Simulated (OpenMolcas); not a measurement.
# V³⁺ with 6 ligands (fluoride): CASSCF and CASPT2 levels and susceptibility

Which state of V³⁺ lies lowest among these ligands, how large is the field, and what χT follows?

Method: state-averaged CASSCF and CASPT2, spin-orbit coupling by RASSI with atomic mean-field integrals. Code: OpenMolcas 26.06.

### 1 The system

- Species: V³⁺ (vanadium, Z = 23, 20 electrons)
- Basis: ANO-RCC-VTZP [6s5p3d2f1g], 143 functions with the ligands
- Scalar Hamiltonian: DKH2, point nucleus
- Inactive shells: 1s 2s 2p 3s 3p of the metal, and all ligand shells
- Active space: 2 electrons in 5 orbitals (3d)
- Some configurations of this space: 3d²
- Orbitals: optimised for each spin and parity, averaged over all roots

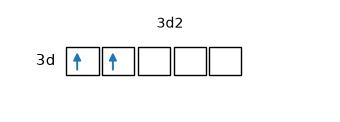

Occupation of the outer shells (arrows by Hund's rule).

V³⁺ is taken with 6 ligands (fluoride) in trigonal antiprism coordination (D3d) at 1.82 Å, a polar angle of 57.5° against the regular 54.74°. A charge of +0.5 e stands 2.6 Å behind each ligand. Ligand basis ANO-RCC-VDZP. The distances are assumed, not relaxed.

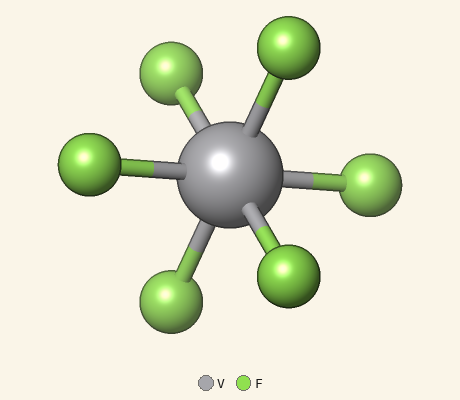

The cluster treated with basis functions (vanadium grey, fluorine green); what lies farther out is not drawn.

```xyz
7

V     0.0000    0.0000    0.0000
F     0.0000    1.5345    0.9786
F    -1.3289   -0.7673    0.9786
F     1.3289   -0.7673    0.9786
F     0.0000   -1.5345   -0.9786
F     1.3289    0.7673   -0.9786
F    -1.3289    0.7673   -0.9786
```

The work runs as a chain of OpenMolcas steps in one folder; each step below is one input file. Labels, J, g values, rates, χT and fits are worked out afterwards by a script from the matrices that RASSI stores. The input lists half of the charges; inversion (Group=XYZ) makes the rest.

### 2 GATEWAY and SEWARD: basis and integrals

File a.inp:

```
&GATEWAY
Coord
7

V 0.0 0.0 0.0
F 0.000000 1.534501 0.978625
F -1.328917 -0.767251 0.978625
F 1.328917 -0.767251 0.978625
F 0.000000 -1.534501 -0.978625
F 1.328917 0.767251 -0.978625
F -1.328917 0.767251 -0.978625
Basis=V.ANO-RCC-VTZP,F.ANO-RCC-VDZP
Group=XYZ
NoMove
AngMom=0.0 0.0 0.0
AMFI
RICD
XField
3 Angstrom 0
0.000000 3.726645 2.376661 0.500000
3.227369 -1.863324 2.376660 0.500000
3.227369 1.863324 -2.376660 0.500000
&SEWARD
```

On the command line:

```console
$ OMP_NUM_THREADS=1 MOLCAS_MEM=2457 MOLCAS_PROJECT=a pymolcas a.inp > a.log
```

Output:

```text
Basis set label: V.ANO-RCC...6S5P3D2F1G.

      Electronic valence basis set:
      ------------------
      Associated Effective Charge  23.000000 au
      Associated Actual Charge     23.000000 au
      Nuclear Model: Point charge

      Shell  nPrim  nBasis  Cartesian Spherical Contaminant
         s      21       6        X
         p      15       5        X
         d      10       3                 X
         f       6       2                 X
         g       4       1                 X
                  Relativistic Douglas-Kroll-Hess integrals:
                    - DKH order of Hamiltonian: 2
                    - DKH order of Properties : 0
                  Atomic mean-field integrals
```

### 3 CASSCF: triplets of even parity, 10 roots

File a.inp:

```
&RASSCF
FileOrb=start.orb
Symmetry=1
Spin=3
nActEl=2 0 0
Inactive=18 21
Ras2=5 0
CIRoot=10 10 1
SDav=10
CIMx=300
Iter=150 100
PrWF=0.3
OrbListing=Nothing
MaxOrb=0
LevShft=1.0
>>> COPY $Project.JobIph JOB001
```

start.orb holds start orbitals that the driver prepared beforehand, or those of the step before.

Output:

```text
Wave function specifications:
      -----------------------------

      Number of closed shell electrons          78
      Number of electrons in active shells       2
      Max number of holes in RAS1 space          0
      Max nr of electrons in RAS3 space          0
      Number of inactive orbitals               39
      Number of active orbitals                  5
      Number of secondary orbitals              99
      Spin quantum number                      1.0
      State symmetry                             1
Orbital specifications:
      -----------------------

      Symmetry species                           1   2
                                                ag  au
      Frozen orbitals                            0   0
      Inactive orbitals                         18  21
      Active orbitals                            5   0
      RAS1 orbitals                              0   0
      RAS2 orbitals                              5   0
      RAS3 orbitals                              0   0
      Secondary orbitals                        49  50
      Deleted orbitals                           0   0
      Number of basis functions                 72  71
      Number of CSFs                            10
      Number of root(s) required                10
      Iter CI   SX   CI       RASSCF       Energy    max ROT     max BLB   max BLB  Level Ln srch  Step   QN
          iter iter root      energy       change     param      element    value   shift minimum  type update
 Nr of preliminary CI iterations:   1
      Total energies have been shifted. Add                -1000.00 au
        1   1   13    0  -545.51024558    0.00E+00  -1.07E-01*   6  47 1 -3.07E-01*  0.75   0.00    SX    NO
        2   1   13    0  -546.41107697   -9.01E-01* -4.56E-02    7  20 1  9.51E-02*  0.92   0.00    SX    NO
        3   1   12    0  -546.48628006   -7.52E-02* -1.57E-02    7  20 1  4.58E-02*  0.98   0.00    SX    NO
        4   1   11    0  -546.50082791   -1.45E-02* -8.67E-03    7  20 1  2.56E-02*  0.99   0.00    SX    NO
        5   1   11    0  -546.50506457   -4.24E-03* -1.04E-02    7  20 1  1.43E-02*  1.00   2.30    LS   YES
        6   1   11    0  -546.50705085   -1.99E-03*  3.11E-03   11  23 2 -4.61E-03*  1.01   1.08    QN   YES
        7   1   10    0  -546.50732230   -2.71E-04*  3.14E-03   10  23 2 -2.73E-03*  1.00   2.03    LS   YES
        8   1   10    0  -546.50741609   -9.38E-05* -1.34E-03    4  32 2 -3.33E-03*  1.00   1.02    QN   YES
        9   1    9    0  -546.50746825   -5.22E-05* -8.34E-04    7  30 1 -1.06E-03*  1.00   1.63    LS   YES
       10   1    9    0  -546.50747735   -9.11E-06* -3.11E-04    3  45 1 -1.87E-03*  1.00   1.01    QN   YES
       11   1    9    0  -546.50748787   -1.05E-05* -2.39E-04    3  45 1 -5.78E-04*  1.00   1.77    LS   YES
       12   1    9    0  -546.50749033   -2.45E-06*  3.01E-04    6  44 2  5.53E-04*  1.00   1.00    QN   YES
       13   1    8    0  -546.50749134   -1.02E-06*  1.60E-04    6  44 2  1.77E-04*  1.00   1.53    LS   YES
       14   1    8    0  -546.50749148   -1.39E-07*  5.74E-05    2  45 1  2.35E-04*  1.00   1.00    QN   YES
       15   1    7    0  -546.50749161   -1.33E-07*  3.34E-05    3  34 2 -5.83E-05   1.00   1.40    QN   YES
       16   1    6    0  -546.50749164   -2.26E-08*  1.58E-05    7  30 1 -1.86E-05   1.00   1.23    QN   YES
       17   1    6    0  -546.50749164   -3.67E-09   1.32E-05    2  45 1 -1.18E-05   1.00   1.56    QN   YES
      Convergence after 17 iterations
       18   1    6    0  -546.50749164   -1.12E-09   1.32E-05    5  43 2  2.37E-06   1.00   1.56    QN   YES
      Natural orbitals and occupation numbers for root  1
      sym 1:   0.000351   0.000351  -0.000000   0.999649   0.999649
      Natural orbitals and occupation numbers for root  2
      sym 1:   0.010594  -0.000000   0.989406   0.010594   0.989406
      Natural orbitals and occupation numbers for root  3
      sym 1:   0.989406   0.000000   0.989406   0.010594   0.010594
::    RASSCF root number  1 Total energy:  -1546.59499961
::    RASSCF root number  2 Total energy:  -1546.59418230
::    RASSCF root number  3 Total energy:  -1546.59418229
::    RASSCF root number  4 Total energy:  -1546.50999487
::    RASSCF root number  5 Total energy:  -1546.50999484
::    RASSCF root number  6 Total energy:  -1546.50799501
::    RASSCF root number  7 Total energy:  -1546.45156229
::    RASSCF root number  8 Total energy:  -1546.45156223
::    RASSCF root number  9 Total energy:  -1546.44658390
::    RASSCF root number 10 Total energy:  -1546.41385909
```

### 4 Reference wave functions, singlets of even parity, 15 roots

File a.inp:

```
&RASSCF
FileOrb=start.orb
Symmetry=1
Spin=1
nActEl=2 0 0
Inactive=18 21
Ras2=5 0
CIRoot=15 15 1
SDav=15
CIMx=300
Iter=150 100
PrWF=0.3
OrbListing=Nothing
MaxOrb=0
LevShft=1.0
>>> COPY $Project.JobIph JOB002
```

Output:

```text
Wave function specifications:
      -----------------------------

      Number of closed shell electrons          78
      Number of electrons in active shells       2
      Max number of holes in RAS1 space          0
      Max nr of electrons in RAS3 space          0
      Number of inactive orbitals               39
      Number of active orbitals                  5
      Number of secondary orbitals              99
      Spin quantum number                      0.0
      State symmetry                             1
Orbital specifications:
      -----------------------

      Symmetry species                           1   2
                                                ag  au
      Frozen orbitals                            0   0
      Inactive orbitals                         18  21
      Active orbitals                            5   0
      RAS1 orbitals                              0   0
      RAS2 orbitals                              5   0
      RAS3 orbitals                              0   0
      Secondary orbitals                        49  50
      Deleted orbitals                           0   0
      Number of basis functions                 72  71
      Number of CSFs                            15
      Number of root(s) required                15
      Iter CI   SX   CI       RASSCF       Energy    max ROT     max BLB   max BLB  Level Ln srch  Step   QN
          iter iter root      energy       change     param      element    value   shift minimum  type update
 Nr of preliminary CI iterations:   1
      Total energies have been shifted. Add                -1000.00 au
        1   1   11    0  -546.44118699    0.00E+00  -8.66E-03   19  25 1 -6.71E-03*  1.01   0.00    SX    NO
        2   1   10    0  -546.44177541   -5.88E-04*  4.26E-03   11  20 1 -4.72E-03*  1.00   0.00    SX    NO
        3   1   10    0  -546.44193270   -1.57E-04*  2.66E-03   11  20 1 -2.84E-03*  1.00   0.00    SX    NO
        4   1   10    0  -546.44198612   -5.34E-05*  1.65E-03   11  20 1 -1.80E-03*  1.00   0.00    SX    NO
        5   1    9    0  -546.44200622   -2.01E-05*  2.45E-03   11  20 1 -1.12E-03*  1.00   2.50    LS   YES
        6   1    8    0  -546.44201899   -1.28E-05*  4.59E-04    9  34 2  2.45E-04*  1.00   1.13    QN   YES
        7   1    8    0  -546.44201980   -8.15E-07*  2.90E-04    9  34 2  1.18E-04*  1.00   1.63    LS   YES
        8   1    8    0  -546.44201995   -1.43E-07* -1.64E-04   11  20 1  1.18E-04*  1.00   1.00    QN   YES
        9   1    7    0  -546.44202009   -1.48E-07* -9.54E-05   11  20 1  5.55E-05   1.00   1.58    LS   YES
       10   1    7    0  -546.44202012   -2.31E-08* -3.22E-05    7  33 2 -3.90E-05   1.00   1.00    QN   YES
       11   1    6    0  -546.44202013   -1.43E-08* -5.51E-05    9  34 2 -2.26E-05   1.00   2.21    QN   YES
       12   1    6    0  -546.44202014   -7.10E-09  -1.50E-05   15  44 2 -5.78E-06   1.00   1.06    QN   YES
      Convergence after 12 iterations
       13   1    6    0  -546.44202014   -4.78E-10  -1.50E-05   15  30 1 -4.08E-06   1.00   1.06    QN   YES
      Natural orbitals and occupation numbers for root  1
      sym 1:   0.289598   0.000007   1.420783   0.000007   0.289605
      Natural orbitals and occupation numbers for root  2
      sym 1:   0.989201   0.000000   0.987104   0.011751   0.011944
      Natural orbitals and occupation numbers for root  3
      sym 1:   0.124104   0.003692   1.241251   0.000829   0.630124
::    RASSCF root number  1 Total energy:  -1546.53224217
::    RASSCF root number  2 Total energy:  -1546.53130870
::    RASSCF root number  3 Total energy:  -1546.53130869
::    RASSCF root number  4 Total energy:  -1546.52953889
::    RASSCF root number  5 Total energy:  -1546.52953887
::    RASSCF root number  6 Total energy:  -1546.45980949
::    RASSCF root number  7 Total energy:  -1546.43753037
::    RASSCF root number  8 Total energy:  -1546.43753033
::    RASSCF root number  9 Total energy:  -1546.43718151
::    RASSCF root number 10 Total energy:  -1546.42226751
::    RASSCF root number 11 Total energy:  -1546.42226747
::    RASSCF root number 12 Total energy:  -1546.42066936
::    RASSCF root number 13 Total energy:  -1546.34265294
::    RASSCF root number 14 Total energy:  -1546.34265294
::    RASSCF root number 15 Total energy:  -1546.25380284
```

### 5 RASSI: spin-orbit coupling between the states

File a.inp:

```
&RASSI
NrOfJobIphs=2 10 15
1 2 3 4 5 6 7 8 9 10
1 2 3 4 5 6 7 8 9 10 11 12 13 14 15
IphNames
JOB001
JOB002
EJob
SpinOrbit
DIPRint=1.0
SOCoupling=1000.0
Subsets=2
Property=9
'ANGMOM' 1 'ANGMOM' 2 'ANGMOM' 3 'MLTPL  1' 1 'MLTPL  1' 2 'MLTPL  1' 3
'AMFI' 1 'AMFI' 2 'AMFI' 3
SOProperty=3
'ANGMOM' 1 'ANGMOM' 2 'ANGMOM' 3
```

Output:

```text
SPIN-FREE ENERGIES:
  (Shifted by EMIN (a.u.) =      -1546.5949996066)

 SF State       Relative EMIN(au)   Rel lowest level(eV)    D:o, cm**(-1)

     1             0.0000000000        0.0000000000              0.0000
     2             0.0008173082        0.0222400879            179.3784
     3             0.0008173189        0.0222403794            179.3808
    11             0.0627574411        1.7077169706          13773.6663
    12             0.0636909063        1.7331178513          13978.5382
    13             0.0636909130        1.7331180344          13978.5397
    14             0.0654607212        1.7812769693          14366.9677
    15             0.0654607344        1.7812773281          14366.9706
     4             0.0850047384        2.3130967681          18656.3836
     5             0.0850047656        2.3130975083          18656.3896
     6             0.0870046005        2.3675157889          19095.3026
    16             0.1351901138        3.6787104024          29670.8004
     7             0.1434373205        3.9031283306          31480.8530
     8             0.1434373815        3.9031299892          31480.8664
     9             0.1484157074        4.0385971385          32573.4827
    17             0.1574692320        4.2849560952          34560.5017
    18             0.1574692757        4.2849572816          34560.5112
    19             0.1578180978        4.2944492163          34637.0688
    20             0.1727320942        4.7002797323          37910.3127
    21             0.1727321331        4.7002807895          37910.3212
    22             0.1743302482        4.7437677174          38261.0670
    10             0.1811405196        4.9290846437          39755.7488
    23             0.2523466646        6.8667025585          55383.6912
    24             0.2523466689        6.8667026743          55383.6921
    25             0.3411967637        9.2844369228          74884.0339
     Dipole printing threshold changed to   1.00000000E+00
Eigenvalues of complex Hamiltonian:
   -----------------------------------
  (Shifted by EMIN (a.u.) =      -1546.5949996066)

 SO State       Relative EMIN(au)   Rel lowest level(eV)    D:o, cm**(-1)

     1            -0.0004522213        0.0000000000              0.0000
     2            -0.0003649649        0.0023743662             19.1506
     3            -0.0003649620        0.0023744443             19.1512
     4             0.0002514992        0.0191492099            154.4488
     5             0.0002514994        0.0191492157            154.4488
     6             0.0011411034        0.0433565715            349.6943
     7             0.0011411114        0.0433567902            349.6961
     8             0.0013456874        0.0489235881            394.5953
     9             0.0017783629        0.0606972866            489.5566
    10             0.0627039650        1.7185673773          13861.1807
    11             0.0636501469        1.7443142999          14068.8436
    12             0.0636501541        1.7443144939          14068.8452
    13             0.0654384150        1.7929755522          14461.3231
    14             0.0654384286        1.7929759227          14461.3261
    15             0.0847766392        2.3191954419          18705.5727
    16             0.0848763709        2.3219092797          18727.4613
    17             0.0850065480        2.3254515784          18756.0319
    18             0.0850065749        2.3254523110          18756.0378
    19             0.0851828132        2.3302479992          18794.7176
    20             0.0851828134        2.3302480046          18794.7177
    21             0.0870588470        2.3812974778          19206.4594
    22             0.0870588474        2.3812974897          19206.4595
    23             0.0870650417        2.3814660463          19207.8190
    24             0.1351059460        3.6887256476          29751.5788
    25             0.1430691222        3.9054147105          31499.2939
    26             0.1430854546        3.9058591376          31502.8785
    27             0.1434181456        3.9149121231          31575.8957
    28             0.1434182063        3.9149137731          31575.9090
    29             0.1437957621        3.9251875910          31658.7730
    30             0.1437957625        3.9251876003          31658.7731
    31             0.1484272392        4.0512165035          32675.2647
    32             0.1484272399        4.0512165216          32675.2649
    33             0.1484640110        4.0522171151          32683.3352
    34             0.1574916873        4.2978727007          34664.6811
    35             0.1574917309        4.2978738863          34664.6907
    36             0.1578064687        4.3064383393          34733.7676
    37             0.1727346215        4.7126540719          38010.1185
    38             0.1727346605        4.7126551312          38010.1270
    39             0.1743377745        4.7562780874          38361.9699
    40             0.1811854238        4.9426121176          39864.8552
    41             0.1811854239        4.9426121184          39864.8552
Weights of the five most important spin-orbit-free states for each spin-orbit state.

 SO State  Total energy (au)           Spin-free states, spin, and weights
 -------------------------------------------------------------------------------------------------------
    1        -0.000452       1 1.0  0.8038    2 1.0  0.0980    3 1.0  0.0980   11 0.0  0.0001    5 1.0  0.0000
    2        -0.000365       1 1.0  0.7713    2 1.0  0.2282    6 1.0  0.0001   12 0.0  0.0001    3 1.0  0.0001
    3        -0.000365       1 1.0  0.7713    3 1.0  0.2282    6 1.0  0.0001   13 0.0  0.0001    2 1.0  0.0001
    4         0.000251       3 1.0  0.4998    2 1.0  0.4998    1 1.0  0.0001    4 1.0  0.0001   14 0.0  0.0001
    5         0.000251       2 1.0  0.4998    3 1.0  0.4998    1 1.0  0.0001    5 1.0  0.0001   15 0.0  0.0001
    6         0.001141       2 1.0  0.7716    1 1.0  0.2283    5 1.0  0.0001    4 1.0  0.0000   20 0.0  0.0000
    7         0.001141       3 1.0  0.7716    1 1.0  0.2283    4 1.0  0.0001    5 1.0  0.0000   21 0.0  0.0000
    8         0.001346       3 1.0  0.4999    2 1.0  0.4999    6 1.0  0.0001    5 1.0  0.0000    4 1.0  0.0000
    9         0.001778       3 1.0  0.4019    2 1.0  0.4019    1 1.0  0.1961   16 0.0  0.0001   11 0.0  0.0000
   10         0.062704      11 0.0  0.9974    4 1.0  0.0012    5 1.0  0.0012    1 1.0  0.0001    9 1.0  0.0000
   11         0.063650      12 0.0  0.9978    5 1.0  0.0009    6 1.0  0.0008   15 0.0  0.0002    1 1.0  0.0001
   12         0.063650      13 0.0  0.9978    4 1.0  0.0009    6 1.0  0.0008   14 0.0  0.0002    1 1.0  0.0001
```

Time for these steps: 24 s (1 thread of Arm Neoverse V1, shared host).

Spin-free states, with their symmetry labels:

| state | degeneracy | E (cm-1) |
| --- | --- | --- |
| 3A2 | 1 | 0 |
| 3E | 2 | 179 |
| 1A1 | 1 | 13774 |
| 1E | 2 | 13979 |
| 1E | 2 | 14367 |
| 3E | 2 | 18656 |
| 3A1 | 1 | 19095 |
| 1A1 | 1 | 29671 |
| 3E | 2 | 31481 |
| 3A2 | 1 | 32573 |
| 1E | 2 | 34561 |
| 1A1 | 1 | 34637 |
| 1E | 2 | 37910 |
| 1A2 | 1 | 38261 |
| 3A2 | 1 | 39756 |
| 1E | 2 | 55384 |
| 1A1 | 1 | 74884 |

With spin-orbit coupling:

```
E (cm-1)  Degeneracy  Label  2S+1               g
     0.0           1     A1     3                
    19.2           2      E     3  0.00 0.00 2.52
   154.4           2      E     3  0.00 0.00 1.78
   349.7           2      E     3  0.00 0.00 0.79
   394.6           1     A2     3                
   489.6           1     A1     3                
   13861           1     A1     1                
   14069           2      E     1  0.00 0.00 1.66
   14461           2      E     1  0.00 0.00 2.36
   18706           1     A2     3                
   18727           1     A1     3                
   18756           2      E     3  0.00 0.00 0.76
   18795           2      E     3  0.00 0.00 4.75
   19206           2      E     3  0.00 0.00 3.98
   19208           1     A2     3                
   29752           1     A1     1                
   31499           1     A2     3                
   31503           1     A1     3                
   31576           2      E     3  0.00 0.00 1.48
   31659           2      E     3  0.00 0.00 5.47
   32675           2      E     3  0.00 0.00 3.99
   32683           1     A1     3                
   34665           2      E     1  0.00 0.00 1.26
   34734           1     A1     1
```

Principal g values are given for doublets only; a zero marks a field direction without first-order Zeeman splitting.

Powder χT (cm³ K/mol): 0.04 at 2 K, 0.10 at 5 K, 0.18 at 10 K, 0.28 at 20 K, 0.38 at 50 K, 0.50 at 100 K, 0.62 at 150 K, 0.73 at 200 K, 0.82 at 250 K, 0.89 at 300 K.

The orbitals of the open shell are 87 to 95 % metal; the Mulliken charge of the metal is +2.03 e.

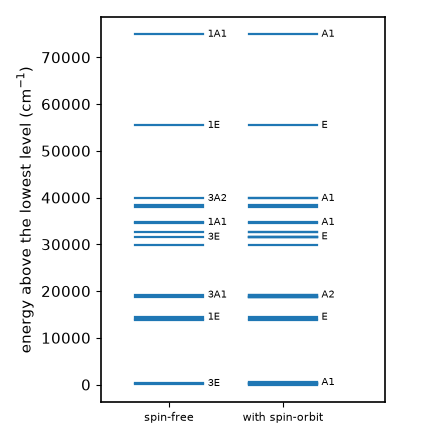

The states in the field without (left) and with (right) spin-orbit coupling.

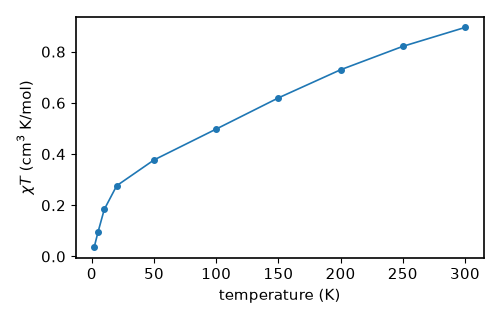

χT against temperature.

[end of part 1 of 2]
